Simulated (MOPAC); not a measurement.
# A MOPAC job on C2H5FSi2 (SMILES FC1=C[SiH2][SiH2]1)

Wanted: the excited states of C2H5FSi2.

The calculation is run with MOPAC 23.2.5.

7 further runs of the same task are left out: 2 that didn't finish, 5 set aside as unsound or not needed.

## 1. The molecule

C2H5FSi2 has 10 atoms, charge 0, and is taken as a singlet. SMILES: `FC1=C[SiH2][SiH2]1`. The shape is that of a GFN2-xTB optimisation.

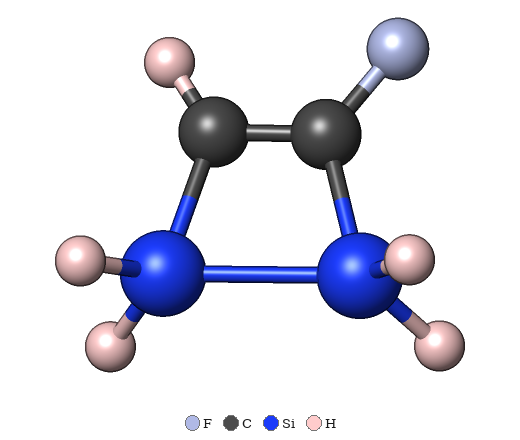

The structure, seen from a chosen angle (fluorine light blue, carbon dark grey, silicon blue, hydrogen pink).

## 2. The run

mol.mop reads:

```
PM6-DH2 C.I.=(30,3) NSPA=252 SHIFT=100 ITRY=54 1SCF CHARGE=0 ++
EPS=200 RSOLV=1.0 SINGLET MECI AUX(PRECISION=6) T=10M THREADS=1
excited of C2H5FSi2
FC1=C[SiH2][SiH2]1
F     0.000000  0    0.000000  0    0.000000  0   0   0   0
C     1.353615  1    0.000000  0    0.000000  0   1   0   0
C     1.336025  1  123.700140  1    0.000000  0   2   1   0
Si    1.896106  1  103.119820  1  179.936940  1   3   2   1
Si    1.909960  1  107.551050  1    0.031470  1   2   3   4
H     1.079297  1  124.564110  1   -0.054490  1   3   2   1
H     1.467662  1  113.094670  1  -60.999740  1   4   3   6
H     1.467417  1  107.136830  1 -125.215910  1   4   7   3
H     1.465907  1  112.586980  1  119.354730  1   5   2   3
H     1.466174  1  107.302830  1 -124.227480  1   5   9   2
```

Launch:

```sh
$ mopac mol.mop
```

mol.out:

```text
MOPAC v23.2.5
PM6-DH2 CALCULATION RESULTS

 *  PM6-DH2    - CORRECT DISPERSION AND HYDROGEN BOND TERMS USING PM6-DH2
 *  SINGLET    - SPIN STATE DEFINED AS A SINGLET
 *
 *
 *
 *                 CHARGE ON SYSTEM = 0
 *
 *
 *
 *  C.I.=(N,M) - 3 DOUBLY FILLED LEVELS USED IN A C.I. INVOLVING 30 M.O.'S
 *  EPS=200    - USE COSMO IMPLICIT SOLVATION MODEL
 *  RSOLV=  1.000
 *  NSPA=  252
 *  1SCF       - DO 1 SCF AND THEN STOP
 *  THREADS=1  - MULTI-THREADING NOT USED
 *  SHIFT      - A DAMPING FACTOR OF  100.00 DEFINED
 *  ITRY=      - DO A MAXIMUM OF    54 ITERATIONS FOR SCF
 *  AUX        - OUTPUT AUXILIARY INFORMATION
 *  MECI       - M.E.C.I. WORKING TO BE PRINTED
 *
 *      Maximum size of open space = 29 M.O.s
 *      Size requested: 30
 *

          Maximum size of open space = 29 M.O.s
 *
 *  Errors detected in keywords.  Job stopped here to avoid wasting time.
 *

 *                                                                            *
 *     Error and normal termination messages reported in this calculation     *
 *                                                                            *
 * Maximum size of open space = 29 M.O.s                                      *
 * JOB ENDED NORMALLY                                                         *
 *                                                                            *

 TOTAL JOB TIME:             0.00 SECONDS

 == MOPAC DONE ==
```

Run time: 0.02 s. Hardware: 1 thread of Arm Neoverse N1, shared host.

## 3. What went wrong

The program refused the input.

The telling line is `Maximum size of open space = 29 M.O.s`. The fault: the space asked for is larger than the program or the molecule allows.
